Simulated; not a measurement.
## Single-point calculation of AcCu2Ge2

- system: AcCu2Ge2 (I4/mmm, 5 atoms in the cell)
- method: DFT PBE, scalar-relativistic, plane waves, PAW, no spin polarisation

The structure was built on a prototype by a generator; it need not be a known phase. Figures and captions count atoms from 1; the log counts them from 0 in places.

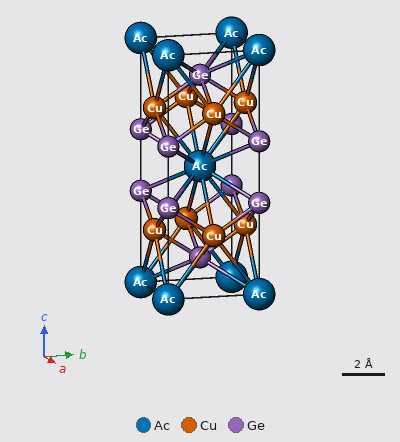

**Figure 1.** The structure as given in the input (ball-and-stick view of the cell 2 times as large as that of the calculation, set on its symmetry axes, seen slightly off an axis).

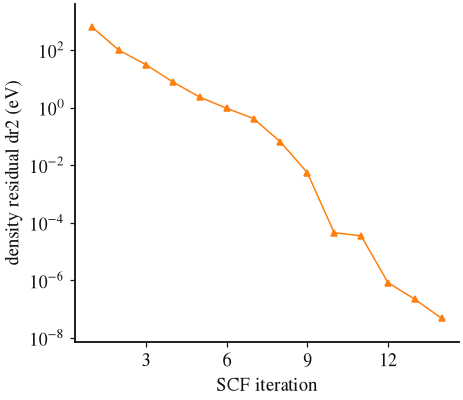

**Figure 2.** Convergence of the self-consistent field: density residual dr2 against the SCF iteration. The residual falls at every step.

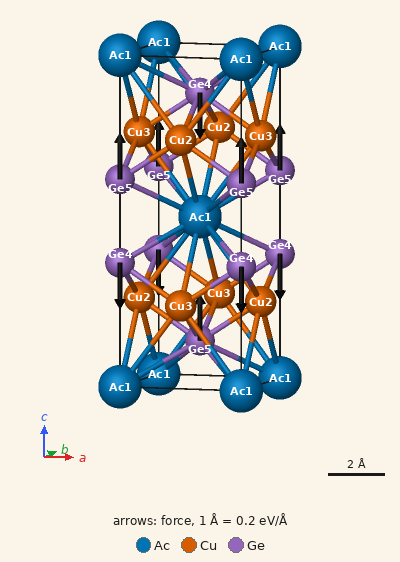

**Figure 3.** Forces on the atoms as black arrows (ball-and-stick view of the cell 2 times as large as that of the calculation, set on its symmetry axes, seen slightly off an axis; atoms are numbered from 1 in the order of the input). The largest act on Ge4, Ge5 (0.34 eV/Å). The geometry is not a stationary point of this energy.

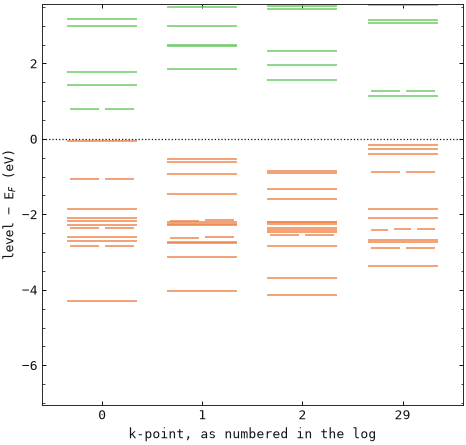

**Figure 4.** Kohn–Sham levels near the Fermi level (dotted) at the few k-points that the log prints; levels within 0.02 eV of each other stand side by side. The system is metallic on the full mesh.

The input that produced these results follows, with the program's output.

**The input**
```yaml
crystal:
  lattice:
    - [-2.2800060547, 2.2800060547, 5.970906945]
    - [2.2800060547, -2.2800060547, 5.970906945]
    - [2.2800060547, 2.2800060547, -5.970906945]
  atoms:
    - { symbol: Ac, position: [0.0, 0.0, 0.0] }
    - { symbol: Cu, position: [0.75, 0.25, 0.5] }
    - { symbol: Cu, position: [0.25, 0.75, 0.5] }
    - { symbol: Ge, position: [0.374, 0.374, 0.0] }
    - { symbol: Ge, position: [0.626, 0.626, 0.0] }
basis:
  ecutwfc: 600
  ecutrho_ratio: 5
kpoints:
  mp_grid: { grid: [6, 6, 6] }
hamiltonian:
  xc: pbe
scf:
  occupations: { method: gaussian, width: 0.05 }
output:
  forces: true
  stress: true
  eigenvalues: true
```

Command:
```bash
dft run input.yaml --threads 4 --pin off --max-ram 8192MiB --backend cpu --events-out ev --progress --plain --runs-dir out
```

**The program's output**
```
basis.fft_grid_basis auto: the FFT boxes are laid along the combinations [[1, 0, 1], [0, 1, 1], [0, 0, 1]] of the cell's own vectors, 4.560, 4.560 and 6.786 Å long. The dense box has 45×45×64 points. Along the cell's own vectors, as sized, it would have 64×64×64, 2.02 times as many. Of the 16 symmetry operations that the crystal satisfies within crystal.symmetry.tolerance (time reversal apart; of a slab, those that keep its plane) the dense box along the cell's own vectors carries 16, and the one as laid loses 12 of those. basis.fft_grid_basis: typed keeps the cell's own vectors: state it where this run's energies or levels are differenced outside the engine with another run's, or held beside a run that keeps those vectors.
Engine: dft, x86_64-unknown-linux-gnu
Pseudopotentials: kind: paw
Pseudopotential: Ac, paw, valence charge 21, recommended cutoff 590 eV (normal), Ac.paw
Pseudopotential: Cu, paw, valence charge 19, recommended cutoff 420 eV (normal), Cu.paw
Pseudopotential: Ge, paw, valence charge 14, recommended cutoff 420 eV (normal), Ge.paw
Functional definition: PBE
  parameter kappa = 0.804
  parameter beta = 0.06672455060314922
  exchange = pbe_x(kappa = kappa, mu = beta*pi^2/3)
  correlation = pbe_c(beta = beta)
Crystal: 5 atoms, lattice volume = 124.157 Å³
Basis set: ecut = 600 eV, 4167 PW (Γ), FFT grids on a1+a3, a2+a3, a3, exchange–correlation on 90×90×128 points (8 copies of the dense FFT grid, shifted against one another)
Bands: 53, of which v1, the nominal top of the filled ones, is band 44 counted from 1 (43 counted from 0)
Symmetry: 16 space group operations
Space group: I4/mmm (ITA 139), of the structure as read, at distance tolerance 5.0e-5 Å
k-points: 30 of 216
Non-local potential: Ac, projectors of the file, l = 0: 3, l = 1: 3, l = 2: 3, l = 3: 3
Non-local potential: Cu, projectors of the file, l = 0: 3, l = 1: 2, l = 2: 3, l = 3: 1
Non-local potential: Ge, projectors of the file, l = 0: 2, l = 1: 2, l = 2: 3, l = 3: 1
PAW form: soft (Blöchl's): semilocal exchange-correlation on the pseudo side does not see the compensation charge
PAW one-centre angular grid: Ac, 590 points (default); XC on 64 Gauss nodes
PAW one-centre angular grid: Cu, 590 points (default); XC on 64 Gauss nodes
PAW one-centre angular grid: Ge, 590 points (default); XC on 64 Gauss nodes
Initial density: superposition of atomic densities (chi_scale 0.1, normalization cell, long waves kept (reshape's long-wave potential 0.01 eV rms))
Initial wavefunctions: pseudopotential atomic-orbital guess
Functional: x = pbe(κ = 0.804, μ = 0.2195149727645171), c = pbe(β = 0.06672455060314922)
SCF iter   1: F=—  HF=-37892.992066 eV  |F-HF|=—  |Δ(HF+E_count)|=         —  Δρ=6.60e-1  dr2=6.26e2  ethr=3.10e-3  ⟨swp⟩=12.2  Hψ=8431  notcnv=0
preconditioner: auto → Kerker (q_TF=auto, 2.571 Å⁻¹)  [metal: Δε(μ)=0.003 eV  Ē_g=12.131 eV  σ=0.050 eV  W_gap=0.03  n_scr=32 (ndim 8)  ℏωp=25.6 eV  f_vac=0.000  D(μ)=19.08/eV (n_scr^D=310)]
SCF iter   2: F=—  HF=-37881.197534 eV  |F-HF|=—  |Δ(HF+E_count)|=    1.18e1  Δρ=2.88e-1  dr2=9.84e1  ethr=3.10e-3  ⟨swp⟩=4.9  Hψ=3802  notcnv=0  defer=68
SCF iter   3: F=—  HF=-37877.871815 eV  |F-HF|=—  |Δ(HF+E_count)|=    3.33e0  Δρ=1.54e-1  dr2=3.12e1  ethr=3.10e-3  ⟨swp⟩=3.1  Hψ=2397  notcnv=0  defer=73
SCF iter   4: F=—  HF=-37876.863083 eV  |F-HF|=—  |Δ(HF+E_count)|=    1.01e0  Δρ=7.26e-2  dr2=7.78e0  ethr=3.10e-3  ⟨swp⟩=2.8  Hψ=2361  notcnv=0  defer=107
SCF iter   5: F=—  HF=-37876.406076 eV  |F-HF|=—  |Δ(HF+E_count)|=   4.57e-1  Δρ=3.79e-2  dr2=2.33e0  ethr=3.10e-3  ⟨swp⟩=2.1  Hψ=1941  notcnv=0  defer=109
SCF iter   6: F=—  HF=-37876.244599 eV  |F-HF|=—  |Δ(HF+E_count)|=   1.61e-1  Δρ=2.33e-2  dr2=9.53e-1  ethr=2.67e-3  ⟨swp⟩=2.0  Hψ=1658  notcnv=0  defer=109
SCF iter   7: F=—  HF=-37876.167238 eV  |F-HF|=—  |Δ(HF+E_count)|=   7.74e-2  Δρ=1.52e-2  dr2=4.19e-1  ethr=1.09e-3  ⟨swp⟩=2.4  Hψ=1874  notcnv=0  defer=108
SCF iter   8: F=—  HF=-37876.112164 eV  |F-HF|=—  |Δ(HF+E_count)|=   5.51e-2  Δρ=6.31e-3  dr2=6.48e-2  ethr=4.82e-4  ⟨swp⟩=3.3  Hψ=1953  notcnv=0  defer=108
SCF iter   9: F=—  HF=-37876.101765 eV  |F-HF|=—  |Δ(HF+E_count)|=   1.04e-2  Δρ=1.90e-3  dr2=5.54e-3  ethr=7.45e-5  ⟨swp⟩=3.0  Hψ=2006  notcnv=0  defer=102
SCF iter  10: F=—  HF=-37876.101016 eV  |F-HF|=—  |Δ(HF+E_count)|=   7.49e-4  Δρ=1.69e-4  dr2=4.53e-5  ethr=6.37e-6  ⟨swp⟩=2.1  Hψ=2244  notcnv=0  defer=99
SCF iter  11: F=—  HF=-37876.101111 eV  |F-HF|=—  |Δ(HF+E_count)|=   9.53e-5  Δρ=1.72e-4  dr2=3.54e-5  ethr=5.21e-8  ⟨swp⟩=2.0  Hψ=2392  notcnv=0  defer=99
SCF iter  12: F=—  HF=-37876.101107 eV  |F-HF|=—  |Δ(HF+E_count)|=   4.30e-6  Δρ=2.44e-5  dr2=8.38e-7  ethr=4.06e-8  ⟨swp⟩=2.0  Hψ=1859  notcnv=0  defer=99
SCF iter  13: F=—  HF=-37876.101107 eV  |F-HF|=—  |Δ(HF+E_count)|=   1.67e-7  Δρ=1.34e-5  dr2=2.21e-7  ethr=9.63e-10  ⟨swp⟩=2.0  Hψ=2796  notcnv=0  defer=99
SCF iter  14: F=-37876.101107 eV  HF=-37876.101107 eV  |F-HF|=1.78e-8  |Δ(HF+E_count)|=   5.50e-9  Δρ=6.44e-6  dr2=4.78e-8  ethr=1.15e-10  ⟨swp⟩=14.6  Hψ=8314  notcnv=0
SCF 1 converged in 14 iterations: F = -37876.101107 eV  dr2 = 4.78e-8
  greatest PAW one-centre occupation: 1.000 electrons in one spin orbital (limit 2), on the Cu atom at site 2 (counted from 0), in its partial waves of l = 0
SCF converged after 14 iterations
Free energy (F): -37876.101107 eV
Harris-Foulkes:  -37876.101107 eV  (|F-HF|=1.78e-8)
Internal energy: -37876.095910 eV  (E = F + TS)
E sigma→0 (E₀):  -37876.098509 eV
Entropy (-TS):   -0.005196 eV (-1.039 meV/atom)
Fermi energy:    10.394134 eV
--- Per-component energies (eV) ---
  E_band       = -1873.124612
  E_kinetic    = 1204.444853
  E_local      = -18747.471306  (includes V_loc(G=0)·N_el)
  E_nonlocal   = 2254.017744
  E_hartree    = 7984.793587
  E_xc         = -940.146146
  E_vxc        = -571.938809  (∫ρ·V_xc dr)
  E_paw        = -19024.361621  (= ΣΔE_a)
  E_vpaw       = -1981.788272  (= ΣTr[D̂ρ^β])
  E_aug_tail   = 0.000849  (compensation charges beyond the density's cutoff)
  E_ewald      = -10607.373870
  E_smearing   = -0.005196  (= −TS)
  E_closure    = 0.000000  (closes the sum)
  Σ components = -37876.101107   (vs F -37876.101107, Δ=0.00e0)
--- Forces (eV/Å), atoms counted from 1 ---
  atom   1  Ac    -0.00000000     0.00000000     0.00000000
  atom   2  Cu     0.00000000     0.00000000     0.00000000
  atom   3  Cu     0.00000000     0.00000000     0.00000000
  atom   4  Ge     0.00000000    -0.00000000    -0.33824257
  atom   5  Ge     0.00000000    -0.00000000     0.33824257
  max |Σ_I F_I| component: 1.11e-16 eV/Å
--- Stress (GPa, compression-positive) ---
      -10.222279      -0.000000      -0.000000
       -0.000000     -10.222279      -0.000000
        0.000000       0.000000     -13.775503
  P = ⅓ Tr σ = -11.4067 GPa (-114.067 kbar)
--- Band table (eV; the first three rows and the last of 30) ---
  k-point 0: bands = ["-101.8103", "-101.8100", "-64.6133", "-64.6018", "-64.6018", "-64.5908", "-64.5868", "-59.2103", "-59.2099", "-59.1814", "-59.1814", "-59.1789", "-59.1789", "-25.2777", "-13.7869", "-13.7614", "-13.7614", "-13.7478", "-13.7478", "-13.7453", "-13.7035", "-13.7028", "-13.7025", "-13.7002", "-4.9691", "-4.8282", "-4.8282", "0.9655", "3.3217", "6.1063", "7.5457", "7.5457", "7.6990", "7.7972", "8.0434", "8.0434", "8.1121", "8.2268", "8.3007", "8.5280", "9.3345", "9.3345", "10.3310", "11.1821", "11.1821", "11.8191", "12.1729", "13.3793", "13.5648", "14.3871", "14.6646", "15.1181", "15.1341"]
  k-point 1: bands = ["-101.8102", "-101.8101", "-64.6133", "-64.6018", "-64.6018", "-64.5908", "-64.5868", "-59.2102", "-59.2100", "-59.1814", "-59.1807", "-59.1795", "-59.1788", "-25.2752", "-13.7868", "-13.7617", "-13.7615", "-13.7480", "-13.7475", "-13.7450", "-13.7031", "-13.7030", "-13.7019", "-13.7005", "-4.9521", "-4.8991", "-4.8771", "1.3183", "3.2454", "6.3719", "7.2529", "7.6294", "7.6656", "7.7754", "7.7833", "8.1096", "8.1363", "8.1998", "8.2222", "8.2316", "8.9206", "9.4585", "9.7760", "9.8702", "12.2530", "12.8496", "12.8729", "13.3779", "13.9006", "14.1449", "14.6272", "14.8598", "14.9649"]
  k-point 2: bands = ["-101.8102", "-101.8101", "-64.6133", "-64.6018", "-64.6018", "-64.5908", "-64.5868", "-59.2101", "-59.2100", "-59.1815", "-59.1809", "-59.1793", "-59.1787", "-25.2702", "-13.7866", "-13.7628", "-13.7616", "-13.7483", "-13.7469", "-13.7444", "-13.7029", "-13.7022", "-13.7012", "-13.7008", "-4.9961", "-4.9734", "-4.9208", "1.8717", "3.2035", "6.2563", "6.7117", "7.5480", "7.8370", "7.8373", "7.9206", "7.9821", "8.0402", "8.1351", "8.1800", "8.2001", "8.8042", "9.0779", "9.4790", "9.5465", "11.9490", "12.3497", "12.7337", "13.8348", "13.9150", "14.4548", "14.4688", "14.7407", "15.2701"]
  k-point 29: bands = ["-101.8103", "-101.8100", "-64.6133", "-64.6018", "-64.6018", "-64.5908", "-64.5868", "-59.2103", "-59.2099", "-59.1814", "-59.1814", "-59.1789", "-59.1789", "-25.2776", "-13.7874", "-13.7627", "-13.7627", "-13.7465", "-13.7465", "-13.7447", "-13.7042", "-13.7019", "-13.7018", "-13.7011", "-4.9936", "-4.8289", "-4.8289", "1.7579", "2.0430", "7.0168", "7.4947", "7.4947", "7.6563", "7.7019", "7.9864", "7.9975", "7.9975", "8.3008", "8.5280", "9.5098", "9.5098", "9.9863", "10.1374", "10.2275", "11.5332", "11.6661", "11.6661", "13.4682", "13.5575", "13.9541", "13.9973", "14.0316", "14.0316"]
```

**Summary**

| quantity | value |
| --- | --- |
| outcome | converged |
| space group (tolerance 0.01 Å) | I4/mmm (139) |
| electrons treated | 87 |
| free energy | −37876.1011 eV |
| Fermi energy | 10.394 eV |
| gap on the k-point mesh | none (metallic) |
| pressure | −11.41 GPa |
| largest force (length of the vector) | 0.338 eV/Å |
| hardware | 4 threads of Intel Xeon (Granite Rapids), 64 GiB of memory available, shared host |
| wall time | 4.9 s (CPU time 17 s) |
| peak memory | 1 GiB |

Spin–orbit coupling is left out, which matters for Ac. The cell is under a tension of 11.4 GPa at this level, so it is not at its equilibrium volume.
